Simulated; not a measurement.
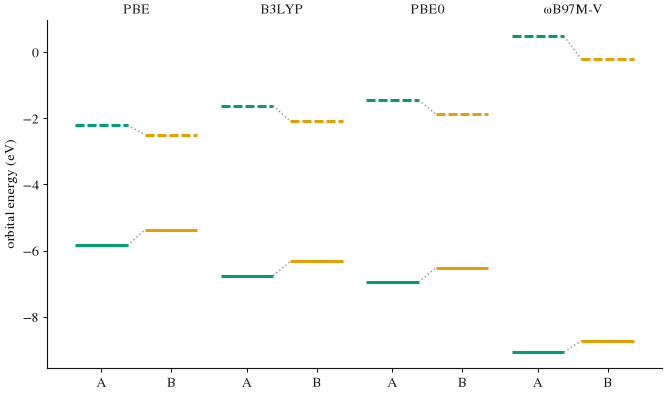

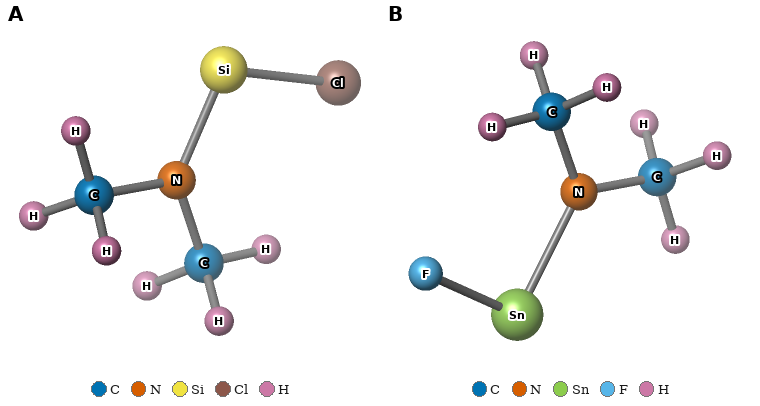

One change: A, C₂H₆ClNSi (SMILES CN(C)[Si]Cl), becomes B, C₂H₆FNSn (SMILES C[N](C)[Sn][F]). SiCl (bound through Si) on N is replaced by SnF (bound through Sn). HOMO (solid) and LUMO (dashed) computed in def2-TZVPP at PBE0-D4/def2-TZVP geometries, both minima by their frequencies, gas phase. Empty levels above zero depend strongly on the basis.

Q: What does the change do to HOMO and LUMO?

A: PBE: the HOMO rises by 0.48 eV, the LUMO falls by 0.28 eV, and the separation goes from 3.63 to 2.87 eV. B3LYP: the HOMO rises by 0.43 eV, the LUMO falls by 0.48 eV, and the separation goes from 5.14 to 4.23 eV. PBE0: the HOMO rises by 0.43 eV, the LUMO falls by 0.42 eV, and the separation goes from 5.50 to 4.65 eV. ωB97M-V: the HOMO rises by 0.34 eV, the LUMO falls by 0.70 eV, and the separation goes from 9.55 to 8.50 eV.

Q: Do the functionals agree on the effect?

A: They agree on the direction for both levels; the HOMO shift lies between 0.34 and 0.48 eV and the LUMO shift between −0.70 and −0.28 eV, while the separations themselves differ by up to 5.9 eV between functionals.

Caveats: core potentials past krypton; spin-orbit coupling is left out, and with Sn it can shift these values; one conformer of each flexible molecule.
